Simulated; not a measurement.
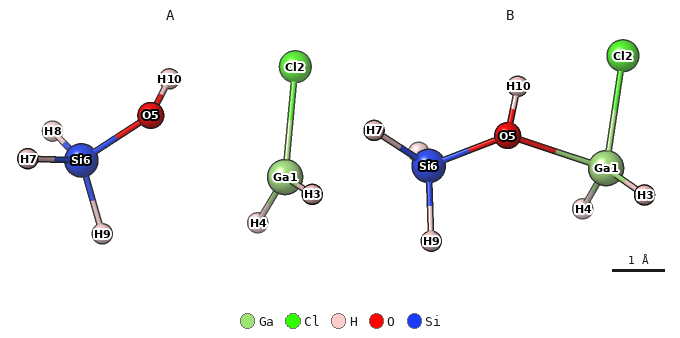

Two geometries of GaSiH₆OCl, drawn at one scale. One is the start of a relaxation, the other its converged end. A ball-and-stick model, seen face on.

Theory: RKS PBE-D4/def2-SVP. Settings: no spin polarisation; force threshold 0.03 eV/Å; at most 50 steps.

Which of the two is the end point?

Structure B is the relaxed one. The run was meant to prepare an end point of a later path (reaction) calculation, from a guessed geometry; whether the relaxed structure still is that end point isn't judged here. The energy falls by 43.8 kJ/mol in 15 accepted moves (17 points after the start). Largest force component: 0.65 eV/Å at the start, 0.024 eV/Å at the end. The line search rejected the trial steps at points 3, 10 of the run, counted from 0. The forces were under the threshold at step 9 (counted from 0), but the run went on from there. The largest move after the best rigid fit is that of H8, 0.69 Å. Largest moves by element: H 0.69 Å, O 0.51 Å, Ga 0.41 Å, Cl 0.35 Å, Si 0.18 Å. Among the contacts that change: Ga1–O5 2.971 → 2.156 Å, Ga1–Si6 3.983 → 3.459 Å, O5–Si6 1.693 → 1.726 Å, Ga1–Cl2 2.231 → 2.245 Å. New bonds form, among them: Ga1–O5 (2.97 → 2.16 Å). Bond angles that change, for instance: O5–Si6–H9 108.8° → 104.3°, H3–Ga1–H4 132.9° → 129.4°, H7–Si6–H9 108.6° → 111.6°. Among other motions, groups turn about O5–Si6 by about 65°.

Limits of the set-up: the start holds two separate molecules, 2.6 Å apart at their closest, whose relative position is a soft coordinate.

Timing: the PBE-D4/def2-SVP relaxation behind this (10 atoms in its input) needed 25 s of wall time on 4 threads of Arm Neoverse V1, with a peak memory of 0.17 GiB. The command was `dft run input.yaml --threads 4 --pin off --max-ram 5120MiB --backend cpu --events-out ev --progress --plain --runs-dir out`. The host was shared, so the time is rough. The program was a development build.
